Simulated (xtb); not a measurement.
## C2Si (charge +1): geometry relaxation (part 1 of 2)

The run: geometry relaxation of C2Si (Silicon dicarbide), charge +1, multiplicity 2. Method and program: GFN2-xTB (xtb 6.7.1).

The geometry comes from this level: GFN2-xTB.

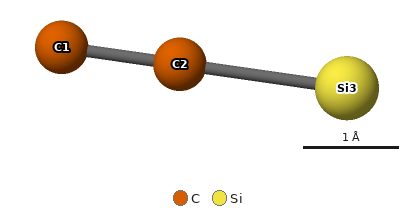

*The starting structure (ball-and-stick view, seen at an oblique angle; atoms are numbered from 1 in the order of the input).*

Bond lengths as drawn: C–C 1.26 Å and C–Si 1.78 Å.

## Key numbers

```csv
quantity,value
outcome,converged
electrons treated,11
total energy,−5.307533 hartree
dispersion energy,−0.001364 hartree
basis functions,18
hardware,"1 thread of Intel Xeon @ 2.50GHz (Skylake/Cascade Lake), 16 GiB of memory available, shared host"
peak memory,0.07 GiB
```

## Input file (struc.xyz)
```
3
C2Si
C     -1.11183     0.73751    -0.52277
C     -0.13517     0.08922    -0.06360
Si     1.24700    -0.82674     0.58637
```

Launched with:
```bash
xtb struc.xyz --chrg 1 --uhf 1 --opt normal | tee xtb.out
```

## What the program printed
```
* xtb version 6.7.1
   ID    Z sym.   atoms
    1    6 C      1, 2
    2   14 Si     3

           -------------------------------------------------
          |                Calculation Setup                |
           -------------------------------------------------

          program call               : xtb struc.xyz --chrg 1 --uhf 1 --opt normal
          coordinate file            : struc.xyz
          omp threads                :                     1

           -------------------------------------------------
          |                 G F N 2 - x T B                 |
           -------------------------------------------------

      * Hamiltonian:
        H0-scaling (s, p, d)           1.850000    2.230000    2.230000
        zeta-weighting                 0.500000
      * Dispersion:
        s8                             2.700000
        a1                             0.520000
        a2                             5.000000
        s9                             5.000000
      * Repulsion:
        kExp                           1.500000    1.000000
        rExp                           1.000000
      * Coulomb:
        alpha                          2.000000
        third order                    shell-resolved
        anisotropic                    true
        a3                             3.000000
        a5                             4.000000
        cn-shift                       1.200000
        cn-exp                         4.000000
        max-rad                        5.000000

          ...................................................
          :                      SETUP                      :
          :.................................................:
          :  # basis functions                  18          :
          :  # atomic orbitals                  17          :
          :  # shells                            7          :
          :  # electrons                        11          :
          :  max. iterations                   250          :
          :  Hamiltonian                  GFN2-xTB          :
          :  restarted?                      false          :
          :  GBSA solvation                  false          :
          :  PC potential                    false          :
          :  electronic temp.          300.0000000     K    :
          :  accuracy                    1.0000000          :
          :  -> integral cutoff          0.2500000E+02      :
          :  -> integral neglect         0.1000000E-07      :
          :  -> SCF convergence          0.1000000E-05 Eh   :
          :  -> wf. convergence          0.1000000E-03 e    :
          :  Broyden damping             0.4000000          :
          :  net charge                          1          :
          :  unpaired electrons                  1          :
          ...................................................

 iter      E             dE          RMSdq      gap      omega  full diag
   1     -5.2373326 -0.523733E+01  0.159E+01    2.57       0.0  T
   2     -4.1368254  0.110051E+01  0.177E+01    0.00       1.0  T
   3     -4.6409323 -0.504107E+00  0.127E+01    2.30       1.0  T
   4     -5.1487810 -0.507849E+00  0.101E+01    1.99       1.0  T
   5     -5.3982477 -0.249467E+00  0.573E+00    1.47       1.0  T
   6     -5.3620705  0.361772E-01  0.611E+00    1.94       1.0  T
   7     -5.3498002  0.122703E-01  0.390E+00    2.10       1.0  T
   8     -5.4047427 -0.549425E-01  0.864E-01    1.71       1.0  T
   9     -5.4044672  0.275443E-03  0.905E-01    1.72       1.0  T
  10     -5.4077637 -0.329645E-02  0.707E-02    1.58       1.0  T
  11     -5.4077367  0.269693E-04  0.998E-02    1.60       1.0  T
  12     -5.4077642 -0.274661E-04  0.211E-02    1.58       2.7  T
  13     -5.4077639  0.267638E-06  0.335E-02    1.58       1.7  T
  14     -5.4077641 -0.221708E-06  0.953E-03    1.58       6.1  T
  15     -5.4077643 -0.149454E-06  0.518E-04    1.58     111.4  T
  16     -5.4077643 -0.744389E-09  0.268E-04    1.58     215.1  T

   *** convergence criteria satisfied after 16 iterations ***

         #    Occupation            Energy/Eh            Energy/eV
      -------------------------------------------------------------
         1        2.0000           -0.9786845             -26.6314
         2        2.0000           -0.8761536             -23.8414
         3        2.0000           -0.7224117             -19.6578
         4        2.0000           -0.7148278             -19.4515
         5        2.0000           -0.7148278             -19.4515
         6        1.0000           -0.6571446             -17.8818 (HOMO)
         7                         -0.5989985             -16.2996 (LUMO)
         8                         -0.5989985             -16.2996
         9                         -0.4822449             -13.1226
        10                         -0.4822448             -13.1225
        11                         -0.4630196             -12.5994
       ...                                ...                  ...
        17                          0.6977970              18.9880
      -------------------------------------------------------------
                  HL-Gap            0.0581461 Eh            1.5822 eV
             Fermi-level           -0.6570289 Eh          -17.8787 eV

 SCC (total)                   0 d,  0 h,  0 min,  0.003 sec
 SCC setup                      ...        0 min,  0.000 sec (  2.321%)
 Dispersion                     ...        0 min,  0.000 sec (  0.783%)
 classical contributions        ...        0 min,  0.000 sec (  0.422%)
 integral evaluation            ...        0 min,  0.000 sec ( 12.839%)
 iterations                     ...        0 min,  0.002 sec ( 63.264%)
 molecular gradient             ...        0 min,  0.001 sec ( 17.854%)
 printout                       ...        0 min,  0.000 sec (  2.211%)

         :::::::::::::::::::::::::::::::::::::::::::::::::::::
         ::                     SUMMARY                     ::
         :::::::::::::::::::::::::::::::::::::::::::::::::::::
         :: total energy              -5.303064430167 Eh    ::
         :: gradient norm              0.123256075116 Eh/a0 ::
         :: HOMO-LUMO gap              1.582237047272 eV    ::
         ::.................................................::
         :: SCC energy                -5.407764287502 Eh    ::
         :: -> isotropic ES            0.143119039586 Eh    ::
         :: -> anisotropic ES         -0.009568807698 Eh    ::
         :: -> anisotropic XC         -0.008520805795 Eh    ::
         :: -> dispersion             -0.001362320178 Eh    ::
         :: repulsion energy           0.104699857334 Eh    ::
         :: add. restraining           0.000000000000 Eh    ::
         :: total charge               1.000000000000 e     ::
         :::::::::::::::::::::::::::::::::::::::::::::::::::::

      -----------------------------------------------------------
     |                   =====================                   |
     |                        A N C O P T                        |
     |                   =====================                   |
     |               Approximate Normal Coordinate               |
     |                Rational Function Optimizer                |
      -----------------------------------------------------------
      -----------------------------------------------------------
     |                   =====================                   |
     |                        A N C O P T                        |
     |                   =====================                   |
     |               Approximate Normal Coordinate               |
     |                Rational Function Optimizer                |
      -----------------------------------------------------------

          ...................................................
          :                      SETUP                      :
          :.................................................:
          :   optimization level            normal          :
          :   max. optcycles                   200          :
          :   ANC micro-cycles                  20          :
          :   degrees of freedom                 4          :
          :.................................................:
          :   RF solver                   davidson          :
          :   write xtbopt.log                true          :
          :   linear (good luck)              true          :
          :   energy convergence         0.5000000E-05 Eh   :
          :   grad. convergence          0.1000000E-02 Eh/α :
          :   maxmium RF displ.          1.0000000          :
          :   Hlow (freq-cutoff)         0.1000000E-01      :
          :   Hmax (freq-cutoff)         5.0000000          :
          :   S6 in model hess.         20.0000000          :
          ...................................................

generating ANC from exact Hessian ...
Using Lindh-Hessian (1995)
 Shifting diagonal of input Hessian by    1.0070256065666160E-002
 Lowest  eigenvalues of input Hessian
    0.010000    0.000000    0.000000    0.000000    0.000000    0.000000
    0.232944    0.541798    1.972782
 Highest eigenvalues
    0.000000    0.000000    0.000000    0.232944    0.541798    1.972782

........................................................................
.............................. CYCLE    1 ..............................
........................................................................

 iter      E             dE          RMSdq      gap      omega  full diag
   1     -5.4077643 -0.540776E+01  0.528E-05    1.58       0.0  T
   2     -5.4077643  0.602798E-10  0.170E-04    1.58     338.9  T
   3     -5.4077643 -0.457980E-10  0.120E-04    1.58     481.0  T
     SCC iter.                  ...        0 min,  0.001 sec
     gradient                   ...        0 min,  0.001 sec
 * total energy  :    -5.3030644 Eh     change       -0.4271516E-10 Eh
   gradient norm :     0.1232567 Eh/α   predicted     0.0000000E+00 (-100.00%)
   displ. norm   :     0.0629718 α      lambda       -0.7710588E-02
   maximum displ.:     0.0621736 α      in ANC's #4, #3, #2, ...

........................................................................
.............................. CYCLE    2 ..............................
........................................................................

 iter      E             dE          RMSdq      gap      omega  full diag
   1     -5.4308647 -0.543086E+01  0.931E-01    1.52       0.0  T
   2     -5.4153144  0.155504E-01  0.201E+00    1.07       1.0  T
   3     -5.4329822 -0.176679E-01  0.384E-01    1.43       1.0  T
   4     -5.4332699 -0.287666E-03  0.123E-01    1.40       1.0  T
   5     -5.4332981 -0.281817E-04  0.467E-02    1.39       1.2  T
   6     -5.4333016 -0.349923E-05  0.172E-02    1.39       3.4  T
   7     -5.4333022 -0.633252E-06  0.240E-03    1.39      24.0  T
   8     -5.4333022 -0.238075E-08  0.195E-03    1.39      29.7  T
   9     -5.4333022 -0.260729E-08  0.387E-04    1.39     149.3  T
  10     -5.4333022 -0.164492E-09  0.188E-05    1.39    3078.1  T
     SCC iter.                  ...        0 min,  0.001 sec
     gradient                   ...        0 min,  0.001 sec
 * total energy  :    -5.3073383 Eh     change       -0.4273824E-02 Eh
   gradient norm :     0.0145304 Eh/α   predicted    -0.3870583E-02 (  -9.44%)
   displ. norm   :     0.0218438 α      lambda       -0.2911291E-03
   maximum displ.:     0.0205261 α      in ANC's #3, #4, #2, ...

........................................................................
.............................. CYCLE    3 ..............................
........................................................................

 iter      E             dE          RMSdq      gap      omega  full diag
   1     -5.4320100 -0.543201E+01  0.143E-01    1.38       0.0  T
   2     -5.4315961  0.413826E-03  0.370E-01    1.31       1.0  T
   3     -5.4320620 -0.465867E-03  0.105E-01    1.35       1.0  T
   4     -5.4320661 -0.408110E-05  0.491E-02    1.36       1.2  T
   5     -5.4320766 -0.105600E-04  0.176E-02    1.36       3.3  T
   6     -5.4320769 -0.238228E-06  0.186E-03    1.36      31.0  T
   7     -5.4320769 -0.295992E-09  0.735E-04    1.36      78.6  T
   8     -5.4320769 -0.919004E-09  0.134E-04    1.36     429.9  T
     SCC iter.                  ...        0 min,  0.001 sec
     gradient                   ...        0 min,  0.001 sec
 * total energy  :    -5.3075187 Eh     change       -0.1804869E-03 Eh
   gradient norm :     0.0033618 Eh/α   predicted    -0.1456342E-03 ( -19.31%)
   displ. norm   :     0.0082201 α      lambda       -0.2742354E-04
   maximum displ.:     0.0080671 α      in ANC's #3, #4, #2, ...

........................................................................
.............................. CYCLE    4 ..............................
........................................................................
```

Timing: the xtb run behind this (3 atoms in its input) took 0.05 s of wall time on one thread of Intel Xeon Platinum 8259CL (Skylake/Cascade Lake). The machine was shared with other jobs, which can slow a run.
